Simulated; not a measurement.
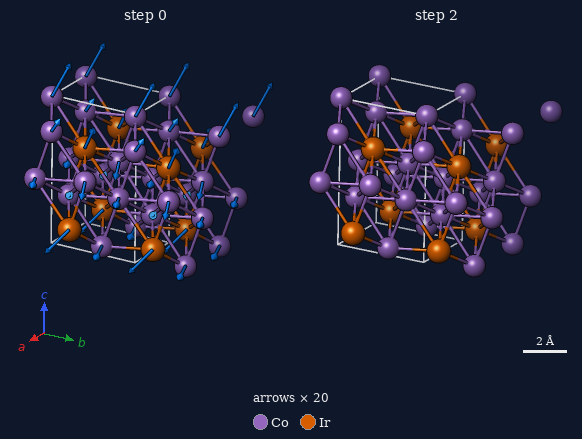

The structure of crystalline Co$_{3}$Ir (a generated structure, set up in P1) (coarse preliminary run) before (left) and after (right) a relaxation, at one scale. The blue arrows give the displacements (the part carried along by the change of the cell is left out), magnified 20 times.

Style: ball-and-stick. Shown: the cell of the calculation, reduced to other axes, repeated 2 × 2 × 1 with one cell outlined, slightly off an axis. Lengths and directions refer to the drawn axes.

Method: DFT PBE, scalar-relativistic, plane waves, PAW.

Input file:
```yaml
crystal:
  lattice:
    - [-2.9204291572, 0.0842743717, -2.8632220911]
    - [-2.8693573253, -2.8052029009, 0.0332025398]
    - [-5.9387542829, 2.9720399935, 2.8768436879]
  atoms:
    - { symbol: Co, position: [0.6225634977, 0.6464917169, 0.1250611605], spin: 2.15 }
    - { symbol: Co, position: [0.1160634893, 0.13138302, 0.6303713148], spin: 2.15 }
    - { symbol: Co, position: [0.8787880542, 0.8704560985, 0.375523568], spin: 2.15 }
    - { symbol: Co, position: [0.3700022561, 0.3742171931, 0.8712990472], spin: 2.15 }
    - { symbol: Co, position: [0.4965163968, 0.5123600206, 0.5013564545], spin: 2.09 }
    - { symbol: Co, position: [1.0053052766, 0.9852502897, 0.9902529883], spin: 2.09 }
    - { symbol: Ir, position: [0.2574448547, 0.2485186241, 0.260413964], spin: 0.94 }
    - { symbol: Ir, position: [0.7533161747, 0.731323037, 0.7457215027], spin: 0.94 }
basis:
  ecutwfc: 420
kpoints:
  mp_grid: { grid: [6, 6, 6] }
hamiltonian:
  xc: pbe
scf:
  occupations: { method: gaussian, width: 0.2 }
  lower_state_search: "off"
output:
  forces: true
  stress: true
  eigenvalues: true
  populations: true
magnetization:
  spin_polarized: true
relax:
  adjacent_minimum: "off"
  f_tol: 0.025
  max_steps: 60
  cell: { stress_tol: 0.25 }
```

Command:
```bash
dft run input.yaml --threads 4 --pin off --max-ram 8192MiB --backend cpu --events-out ev --progress --plain --runs-dir out
```

Summarise the run.

Answer. The run was cut off at its time limit before the relaxation converged, so the last structure is only a point on the way. The largest move relative to the cell is that of Co6, 0.10 Å along [−3 1 2]. Largest moves by element: Co 0.10 Å, Ir 0.09 Å. The volume changes by +1.5 %, with a 4.013 → 4.185 Å (+4.3 %), b 4.091 → 4.195 Å (+2.5 %), c 7.099 → 7.026 Å (−1.0 %), α 104.7° → 102.7°, β 91.5° → 93.3°, γ 119.4° → 123.3°. Near-neighbour distances that change, for instance: Co1–Co3 2.943 → 2.783 Å, Co2–Ir8 2.372 → 2.530 Å, Co1–Co6 2.360 → 2.512 Å, Co5–Ir8 2.940 → 2.798 Å. The space group stays P1 (No. 1). After 2 geometry steps the energy has fallen by 0.379 eV per cell of the calculation. Largest force component: 0.87 eV/Å at the start, 0.11 eV/Å at the end. The pressure goes from 5.54 to −0.36 GPa.

Run time: the PBE cell relaxation behind this (8 atoms in its input) was stopped at its time limit after 9.6 min of wall time on 4 threads of Intel Xeon at 2.7 GHz, with a peak memory of 1.5 GiB. The host was shared, so the time is rough. The program was a development build.
